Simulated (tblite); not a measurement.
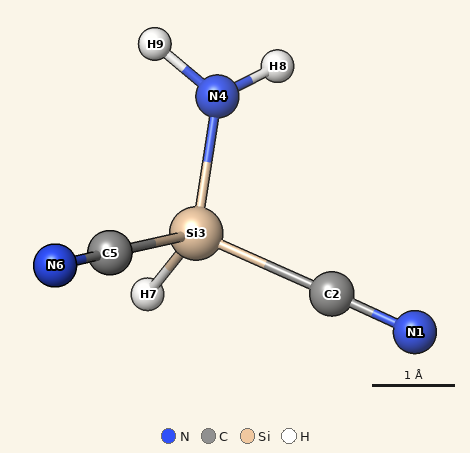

Figure 1. The structure as given in the input (ball-and-stick view, seen at a tilt; atoms are numbered from 1 in the order of the input). Bond lengths as drawn: C–N 1.14 Å, C–Si 1.87 Å, H–N 1.01 Å, H–Si 1.47 Å and N–Si 1.71 Å.

## C2H3N3Si: molecular dynamics

The run: molecular dynamics of C2H3N3Si, SMILES N#C[SiH](N)C#N. Method and program: GFN2-xTB Langevin dynamics, gas phase (tblite 0.8.0).

Input file
```
{"job": {"kind": "md", "xc": "GFN2-xTB", "basis": "xTB", "temperature": 600, "steps": 2000, "every": 50}, "charge": 0, "multiplicity": 1}
N     -2.456746    -1.472188    -0.651198
C     -1.521287    -0.954424    -0.243567
Si    -0.017580    -0.106842     0.470073
N      0.053418     1.427032    -0.285933
C      1.474451    -1.043845    -0.150087
N      2.399827    -1.619686    -0.498498
H     -0.065874    -0.219305     1.931926
H     -0.754675     2.026568    -0.324446
H      0.902028     1.968683    -0.273450
```

The first line tells a small driver script what to run in tblite; the rest is the geometry in Å.

Launch command:
```bash
OMP_NUM_THREADS=1 python <driver script> task.json out
```

Output
```
t/fs     T/K      E/eV
    0.0   558.2   -441.15954
   25.0   475.2   -440.70076
   50.0   511.4   -440.90239
   75.0   339.4   -440.68045
  100.0   488.1   -440.65787
  125.0   479.5   -440.78267
  150.0   608.8   -440.50778
  175.0   401.5   -440.51586
  200.0   417.3   -440.42311
  225.0  1019.5   -440.65128
  250.0   847.3   -440.42757
  275.0   333.2   -440.24517
  300.0   765.9   -440.47710
  325.0   463.2   -440.30047
  350.0   736.7   -440.74742
  375.0   798.8   -440.68379
  400.0   694.9   -440.53394
  425.0  1246.9   -440.51694
  450.0   816.9   -440.84873
  475.0   428.2   -440.56909
  500.0   662.7   -440.50926
  525.0   932.6   -440.80659
  550.0   660.1   -440.42539
  575.0   973.9   -440.67126
  600.0  1031.8   -440.47871
  625.0   647.7   -440.26905
  650.0   913.1   -440.63132
  675.0   809.6   -440.45688
  700.0   802.1   -440.39686
  725.0  1095.6   -440.51062
  750.0   609.2   -440.07547
  775.0   881.4   -440.11794
  800.0   972.0   -440.05281
  825.0   717.8   -439.89311
  850.0  1125.7   -440.32576
  875.0  1009.0   -439.98465
  900.0  1249.8   -440.61436
  925.0   692.2   -439.93137
  950.0   728.2   -439.97366
  975.0   582.4   -439.81891
 1000.0   902.7   -440.35877
```

Trajectory as extended XYZ (Å, eV, eV/Å), 22 of the 41 frames kept, from step=0 to step=40
```
9
Properties=species:S:1:pos:R:3:forces:R:3 step=0 time_fs=0.0 energy=-441.15954 temperature=558.2
N    -2.4567   -1.4722   -0.6512    0.0019  -0.0008   0.0009
C    -1.5213   -0.9544   -0.2436   -0.0046   0.0045   0.0005
Si   -0.0176   -0.1068    0.4701   -0.0041  -0.0008  -0.0014
N     0.0534    1.4270   -0.2859    0.0024   0.0003   0.0006
C     1.4745   -1.0438   -0.1501    0.0018  -0.0007   0.0022
N     2.3998   -1.6197   -0.4985    0.0006   0.0012  -0.0008
H    -0.0659   -0.2193    1.9319   -0.0011  -0.0007  -0.0019
H    -0.7547    2.0266   -0.3244    0.0007  -0.0089   0.0029
H     0.9020    1.9687   -0.2735    0.0024   0.0059  -0.0030
9
Properties=species:S:1:pos:R:3:forces:R:3 step=2 time_fs=50.0 energy=-440.90239 temperature=511.4
N    -2.5257   -1.4742   -0.3608    0.3202  -0.1379  -0.1956
C    -1.4636   -1.0526   -0.2462   -1.6508  -0.3972  -0.1230
Si   -0.0266   -0.0774    0.2766    1.0908   1.4748  -0.2481
N     0.0822    1.5345   -0.3287   -0.1338  -1.1915  -0.0964
C     1.4325   -1.0936   -0.2259    2.1817  -1.2152   0.0897
N     2.4327   -1.6843   -0.2400   -1.6358   0.8870  -0.2366
H     0.0981    0.0674    1.6935   -0.1429  -0.0244   0.7017
H     0.1281    2.3194    0.2701   -0.0041   0.5472   0.3941
H     0.0660    1.7830   -1.2954   -0.0253   0.0570  -0.2858
9
Properties=species:S:1:pos:R:3:forces:R:3 step=4 time_fs=100.0 energy=-440.65787 temperature=488.1
N    -2.4387   -1.5961    0.0182    0.1536   0.4680  -0.0705
C    -1.5570   -0.8602    0.0238   -0.0586  -0.7857  -0.0456
Si    0.0691    0.0395    0.1804    0.3062   0.3792   0.6931
N     0.0185    1.5693   -0.6460    3.6699  -1.8430   3.0958
C     1.4655   -1.1831   -0.1653    0.0830  -0.0828  -0.4164
N     2.3151   -1.9287   -0.3709   -0.4612   0.4082   0.1735
H     0.2214    0.3761    1.6132    0.0119  -0.2187  -0.1064
H     0.1592    2.3010    0.0210   -0.1136   0.6420  -0.2833
H    -0.7074    1.6400   -1.2145   -3.5914   1.0328  -3.0402
9
Properties=species:S:1:pos:R:3:forces:R:3 step=6 time_fs=150.0 energy=-440.50778 temperature=608.8
N    -2.5122   -1.2288    0.1167    0.3960   0.0241  -0.0445
C    -1.4346   -0.8468    0.2221    0.1743   0.1149   0.4057
Si    0.2184    0.1025    0.4207   -1.1807   0.1043  -0.8139
N    -0.0533    1.2537   -0.9139   -0.9365  -0.5935  -0.0736
C     1.4473   -1.1693   -0.2808   -1.9839   2.4696   1.6235
N     2.0807   -2.0273   -0.6342    1.7080  -2.0800  -1.0258
H     0.1796    0.6300    1.8525    0.3867  -0.3023  -1.1261
H     0.3938    1.0836   -1.7907    1.4754  -0.0282  -0.2023
H    -0.9898    1.2326   -1.3497   -0.0393   0.2912   1.2571
9
Properties=species:S:1:pos:R:3:forces:R:3 step=8 time_fs=200.0 energy=-440.42311 temperature=417.3
N    -2.4306   -1.0138    0.0641   -0.0133  -0.3734   0.8200
C    -1.4369   -0.7837    0.5977    0.3381   0.5258  -0.9172
Si    0.2463    0.0790    0.3884   -1.3328   0.3329   0.4873
N    -0.2857    0.9504   -1.0155    1.2716  -0.8648  -0.7988
C     1.4120   -1.1807   -0.2100    2.9961  -3.6532  -2.4601
N     2.1011   -1.9557   -0.7765   -2.2649   2.6391   2.0443
H     0.9245    0.7903    1.4492   -0.1394   0.1369   0.2605
H     0.1911    0.5714   -1.8532   -0.7267   0.0325   0.3749
H    -0.0219    1.9019   -1.0626   -0.1287   1.2241   0.1892
9
Properties=species:S:1:pos:R:3:forces:R:3 step=10 time_fs=250.0 energy=-440.42757 temperature=847.3
N    -2.5969   -1.2988    0.5559   -0.1268   0.0543  -0.2534
C    -1.6090   -0.8311    0.2145    1.0134  -0.0848   0.3253
Si    0.1301   -0.0260    0.0895   -1.0504   1.0056   0.1255
N    -0.0860    1.3599   -0.9841    2.5047  -3.9274  -0.1034
C     1.5445   -1.2041   -0.2470   -2.2278   1.5994  -0.1130
N     2.4624   -1.8447   -0.3646    2.0042  -1.5068  -0.2747
H     0.4711    0.3534    1.4952   -0.2160   0.1047  -0.5104
H    -0.4892    1.2593   -1.8775    0.1174  -1.2615  -1.6771
H    -0.5844    2.1152   -0.7800   -2.0188   4.0165   2.4812
9
Properties=species:S:1:pos:R:3:forces:R:3 step=11 time_fs=275.0 energy=-440.24517 temperature=333.2
N    -2.5082   -1.3017    0.6485   -2.5067  -1.1357   0.9507
C    -1.5913   -0.9518    0.0958    2.1618   0.8286  -0.9542
Si    0.0137   -0.0243   -0.0224    1.5308  -3.0252   1.5583
N    -0.0699    1.3429   -0.9105    0.4282   5.1258  -2.1984
C     1.5770   -1.1192   -0.3478    0.4616  -0.8375   0.8259
N     2.4833   -1.8197   -0.1499   -1.4936   1.2601  -0.6814
H     0.1829    0.2092    1.4324    0.0720   0.1678  -0.1964
H     0.2801    1.5948   -1.9175   -0.8756  -0.6714   2.6617
H    -0.1599    2.2201   -0.2690    0.2216  -1.7125  -1.9663
9
Properties=species:S:1:pos:R:3:forces:R:3 step=13 time_fs=325.0 energy=-440.30047 temperature=463.2
N    -2.5574   -1.4841    0.3262    3.5183   1.6019  -0.6734
C    -1.5088   -0.9725    0.1412   -4.8409  -2.3001   0.3598
Si    0.0018    0.0271    0.0438    1.4817   1.6159  -1.8692
N     0.1666    1.4360   -1.0876   -0.2016  -0.6305  -1.3874
C     1.4050   -1.2285   -0.0525   -3.6277   2.5123  -0.5320
N     2.4101   -1.7083    0.0078    3.6155  -2.1280   0.1561
H     0.1212    0.3558    1.4233    0.1095   0.7451   0.8719
H     0.6458    1.4053   -2.0959   -1.2963  -0.2698   2.8643
H    -0.6537    2.0977   -1.1662    1.2414  -1.1469   0.2099
9
Properties=species:S:1:pos:R:3:forces:R:3 step=15 time_fs=375.0 energy=-440.68379 temperature=798.8
N    -2.3241   -1.7597    0.1277   -2.5993  -2.2430   0.2565
C    -1.5134   -0.9979   -0.0062    2.5484   2.0161  -0.5231
Si   -0.0253    0.1242    0.1189   -0.2563   1.4729  -0.6650
N     0.0808    1.4346   -1.0617    1.2604  -2.3567  -1.3411
C     1.4341   -1.0166   -0.0333    0.9151  -1.1477   0.4962
N     2.2685   -1.8055    0.0977   -0.8232   0.9526  -0.3679
H    -0.2609    0.5993    1.4863    0.3258   0.1410  -0.0300
H     0.6721    1.1758   -1.9669   -1.5578   1.1255   2.4111
H     0.1312    2.3904   -0.7656    0.1869   0.0393  -0.2366
9
Properties=species:S:1:pos:R:3:forces:R:3 step=17 time_fs=425.0 energy=-440.51694 temperature=1246.9
N    -2.1457   -1.9702   -0.3713    2.8016   4.6193   1.9599
C    -1.5001   -1.0249   -0.0068   -2.4710  -4.7369  -2.5241
Si   -0.0572    0.1605    0.1790   -0.4568   1.0697   0.9221
N    -0.0246    1.4677   -0.9529   -1.6871  -2.9925  -0.2845
C     1.4525   -0.9479    0.0819    0.3345  -0.8064   0.6613
N     2.2842   -1.7228    0.2732   -0.5039   0.7110  -0.3915
H    -0.4530    0.7515    1.4925    0.5863  -0.1806  -0.2819
H    -0.2598    1.0328   -1.8562    0.4381   1.1955   0.1687
H     0.5583    2.2425   -0.9363    0.9583   1.1210  -0.2298
9
Properties=species:S:1:pos:R:3:forces:R:3 step=19 time_fs=475.0 energy=-440.56909 temperature=428.2
N    -2.1572   -1.8731   -0.6348   -1.8180  -1.7498  -0.8132
C    -1.3597   -1.1518   -0.3045    2.3848   2.3098   1.1703
Si   -0.1323    0.2168    0.2864   -0.0971  -0.5908  -2.8132
N     0.1062    1.1502   -1.2051   -0.0869  -0.9209   1.8189
C     1.3752   -0.8854    0.6179    0.6982  -0.2081  -0.6156
N     2.3005   -1.5583    0.4471   -1.0417   0.7216   0.5138
H    -0.9031    1.0532    1.1219   -0.1130   0.5134   0.9302
H     0.0938    0.8347   -2.1299    0.0444  -1.5682  -1.1104
H     0.0970    2.1157   -1.3789    0.0293   1.4932   0.9192
9
Properties=species:S:1:pos:R:3:forces:R:3 step=21 time_fs=525.0 energy=-440.80659 temperature=932.6
N    -2.2090   -1.9083   -0.8512    0.9008   1.2887   0.6649
C    -1.5193   -1.0842   -0.4195    0.1171  -0.5197  -0.0893
Si   -0.1619    0.1764    0.2125   -1.0322  -0.5217  -0.8559
N     0.2892    1.0288   -1.1908    1.2001  -1.0570  -2.3766
C     1.2945   -0.8823    0.6877    1.3956  -0.4987   0.2616
N     2.3386   -1.3581    0.8338   -1.3068   0.4155  -0.0770
H    -0.6042    1.2403    1.0715   -0.1618  -0.0475   0.5041
H     0.7461    0.4886   -1.9921   -0.9401   0.7876   1.4648
H     0.5461    1.9842   -1.3581   -0.1727   0.1527   0.5032
9
Properties=species:S:1:pos:R:3:forces:R:3 step=23 time_fs=575.0 energy=-440.67126 temperature=973.9
N    -2.4384   -1.7286   -0.6257    0.1622   0.0688   0.0845
C    -1.5620   -1.0453   -0.3497    0.8155   0.8587   0.1345
Si   -0.1053    0.1796    0.0706   -1.0142  -2.3575   1.5444
N     0.4753    1.0300   -1.2161    2.3670   2.7743  -2.5984
C     1.3526   -0.9747    0.4729   -2.0102   0.9755   0.0416
N     2.1983   -1.4969    1.0169    1.5172  -0.9718   0.5262
H    -0.4131    1.1711    1.0966   -0.1056  -0.2566   0.0895
H     0.8811    0.5768   -2.0558   -0.5184   0.4966   0.8183
H     1.0667    1.8935   -0.9844   -1.2135  -1.5880  -0.6405
9
Properties=species:S:1:pos:R:3:forces:R:3 step=25 time_fs=625.0 energy=-440.26905 temperature=647.7
N    -2.6044   -1.2788   -0.2220   -0.7145  -0.4852  -0.3309
C    -1.5407   -0.8930   -0.3569    1.1448   0.7421   0.9319
Si    0.0189    0.0860    0.0813   -0.3187   2.2616  -3.2219
N     0.4359    0.8373   -1.5634   -0.0079  -0.1933   1.9182
C     1.3531   -0.9130    0.8315    0.4608  -1.2054  -0.6136
N     2.1530   -1.7321    0.7156    0.1926   0.1629   0.6090
H    -0.1006    1.3413    0.8378   -0.2518  -0.3349   0.1374
H     0.3626    0.3784   -2.5002    0.4896   0.8478   1.4715
H     1.0464    1.6989   -1.4433   -0.9948  -1.7957  -0.9017
9
Properties=species:S:1:pos:R:3:forces:R:3 step=27 time_fs=675.0 energy=-440.45688 temperature=809.6
N    -2.6854   -1.1040   -0.4974    2.0118   0.7718   0.7258
C    -1.6559   -0.6648   -0.1820   -1.9110  -0.5821  -0.5915
Si   -0.0108    0.1562    0.1420    1.6023   0.5097  -0.4336
N     0.5506    0.6848   -1.4820   -1.4847  -2.3271   0.9790
C     1.3213   -1.1670    0.4554    1.8992  -1.4670   1.8728
N     2.2281   -1.7803    0.8801   -2.4469   1.5479  -1.4433
H     0.3369    1.1400    1.2663   -0.6904  -0.6244  -0.8315
H     0.7221   -0.2446   -1.9651    0.1531   1.8267   0.1392
H     1.3513    1.2590   -1.4095    0.8665   0.3446  -0.4170
9
Properties=species:S:1:pos:R:3:forces:R:3 step=29 time_fs=725.0 energy=-440.51062 temperature=1095.6
N    -2.7262   -0.7993   -0.5935   -1.9421  -0.5577  -0.4593
C    -1.6791   -0.5549   -0.2504    2.4099   0.7015   0.5201
Si    0.0673    0.0720    0.0947   -0.7524  -0.0897   2.3993
N     0.5853    0.5645   -1.4173   -1.2459   1.5153  -2.1622
C     1.3287   -1.1347    0.7451    0.9040  -1.6556  -1.0971
N     2.1294   -1.9651    0.8139   -0.6798   0.8763   0.3811
H     0.1267    0.7516    1.4636   -0.5565   0.3824  -0.8304
H     0.2011    1.2763   -2.0827   -0.6938  -1.0368   1.0640
H     1.5119    0.8060   -1.5561    2.5567  -0.1357   0.1845
9
Properties=species:S:1:pos:R:3:forces:R:3 step=30 time_fs=750.0 energy=-440.07547 temperature=609.2
N    -2.7330   -0.6755   -0.4396    1.9410  -0.4732   0.2110
C    -1.5843   -0.7094   -0.2515   -2.8419  -0.0571  -0.1622
Si    0.0552    0.0503    0.0428    1.4127   0.5382   1.1709
N     0.6889    0.7088   -1.3869   -1.5178  -0.3116  -4.2003
C     1.4978   -1.0884    0.5537   -0.3506  -2.6964   1.4026
N     1.9485   -2.0843    0.9831   -0.7129   2.8276  -1.2229
H    -0.3493    1.3101    0.7843    0.4250  -0.8618   0.0168
H    -0.1064    1.2146   -1.8250    0.6305   0.8382   0.7712
H     0.7460    0.1355   -2.2993    1.0141   0.1960   2.0129
9
Properties=species:S:1:pos:R:3:forces:R:3 step=32 time_fs=800.0 energy=-440.05281 temperature=972.0
N    -2.7368   -0.7382   -0.3172   -4.1438  -1.3750  -0.2998
C    -1.7173   -0.2933   -0.2468    4.3774   0.7586   0.2914
Si    0.1222   -0.0107   -0.0578    0.1712   0.3087   3.1936
N     0.6228    0.9281   -1.3310   -0.3228  -1.1722  -4.1195
C     1.1988   -1.5740    0.5930   -3.5910   3.6171  -1.7988
N     2.1180   -2.1252    0.9163    2.6671  -2.0888   1.0933
H     0.2399    1.3001    0.9892   -0.1294  -1.7433  -0.6444
H     1.2640    1.6492   -1.2439    1.2386   1.2996   0.4043
H     0.6742    0.6047   -2.3511   -0.2673   0.3954   1.8799
9
Properties=species:S:1:pos:R:3:forces:R:3 step=34 time_fs=850.0 energy=-440.32576 temperature=1125.7
N    -2.7308   -0.3859   -0.1226    4.2559  -1.4013  -0.3821
C    -1.5636   -0.6238   -0.1642   -5.3371   1.2802   0.5014
Si    0.1239    0.0275    0.0940    2.2082   0.4981   0.4206
N     0.5601    1.0255   -1.2808   -3.1913   1.0607   4.1231
C     1.3205   -1.5135    0.2465    0.4340  -0.5032   0.7874
N     2.0107   -2.3972    0.5564   -1.3622   1.7491  -0.8109
H     0.1791    0.9709    1.3521   -0.0875  -1.0227  -1.0387
H     1.1209    0.6391   -1.9175    2.1808  -1.2168  -3.2280
H    -0.2055    1.6514   -1.5524    0.8992  -0.4442  -0.3729
9
Properties=species:S:1:pos:R:3:forces:R:3 step=36 time_fs=900.0 energy=-440.61436 temperature=1249.8
N    -2.7106   -0.4239    0.1725   -6.5615  -0.6739   0.0472
C    -1.6155   -0.3207    0.1836    6.6788   0.4275  -0.4083
Si    0.2306    0.0061    0.1242    0.3306   0.6407  -0.5372
N     0.5963    1.0966   -1.1951   -0.0956  -0.3174   3.9305
C     1.2243   -1.6243    0.0875   -2.4736   3.7744   0.3894
N     1.7944   -2.5757   -0.0507    1.9741  -3.1919  -0.3695
H     0.3417    0.9338    1.2282    0.3975  -0.1051   0.5106
H     0.3810    0.8477   -2.0724   -0.8993  -0.9729  -3.7034
H     1.3974    1.6758   -1.1700    0.6491   0.4186   0.1408
9
Properties=species:S:1:pos:R:3:forces:R:3 step=38 time_fs=950.0 energy=-439.97366 temperature=728.2
N    -2.4611   -0.6454    0.5402    1.2280   0.6423  -0.0739
C    -1.3802   -0.2522    0.3899   -5.6144  -1.7285   0.2352
Si    0.3197    0.0875    0.1317    1.1868   0.1635   0.4056
N     0.6901    1.0308   -1.1548    1.0093  -3.3599  -2.8610
C     0.8003   -1.5882   -0.2988    2.1446  -2.5506   0.0348
N     1.4294   -2.5575   -0.3328   -0.8906   0.6558  -0.2179
H     0.3848    0.7976    1.3214    1.1270   0.9720   1.8691
H     0.7032    1.9426   -1.1076   -0.1147   5.7904   0.5602
H     1.0691    0.7927   -2.0577   -0.0759  -0.5850   0.0478
9
Properties=species:S:1:pos:R:3:forces:R:3 step=40 time_fs=1000.0 energy=-440.35877 temperature=902.7
N    -2.4495   -0.5927    0.6629   -3.0514  -0.7219   0.5148
C    -1.4013   -0.2480    0.4600    3.2766   0.3939  -0.6461
Si    0.4594    0.0152    0.2680   -1.0232   3.6079  -1.0392
N     0.6530    1.1779   -1.0809   -4.5674  -2.2339   1.7281
C     0.9878   -1.5985   -0.3482    0.1677  -0.5646   0.2536
N     1.0522   -2.6255   -0.8355    0.3352  -0.9573  -0.4506
H     0.6306    0.9690    1.3639    0.6122  -0.6020   0.4163
H     1.4718    1.5177   -1.3974    2.6811   1.1690  -1.3182
H    -0.2003    1.3347   -1.6640    1.5693  -0.0911   0.5413
```

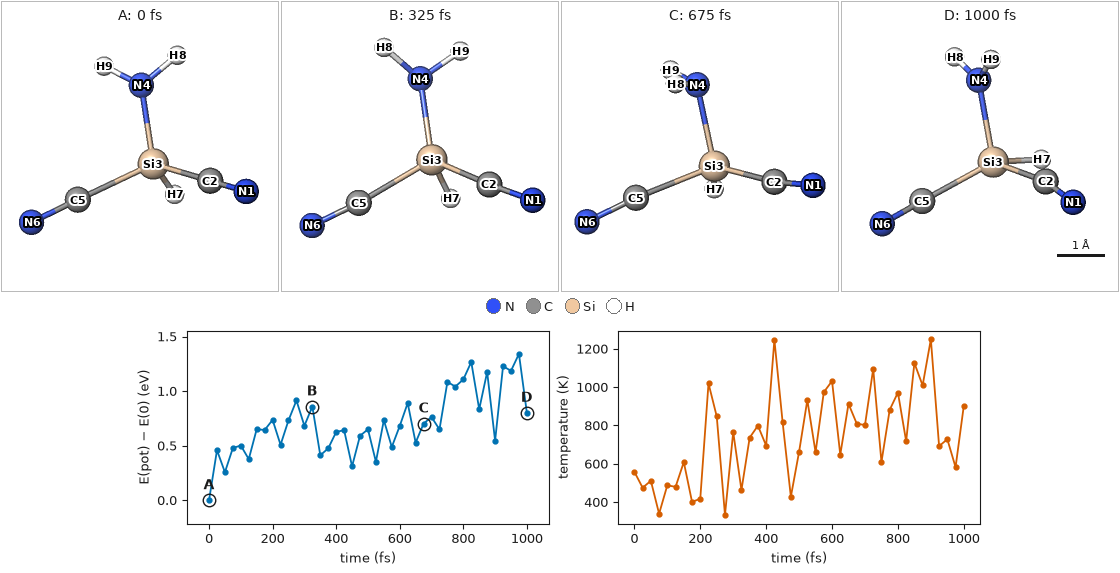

Figure 2. Frames of the molecular dynamics (ball-and-stick, seen at a tilt) above the curves, on which the letters mark them. The trajectory kept here has 41 frames over 1000 fs. The temperature starts at 558 K, ranges from 333 to 1250 K and averages 857 K over the second half. The potential energy ends 0.801 eV above its first value. After an unweighted best fit of the last frame on the first, the root-mean-square displacement is 0.79 Å, and H8 has moved furthest (1.59 Å).

Summary

| quantity | value |
| --- | --- |
| outcome | finished |
| mean temperature over the second half | 857 K |
| trajectory | 41 frames kept, 1000 fs |
| hardware | 1 CPU thread, shared host |
| wall time | 25 s |
| peak memory | 0.18 GiB |
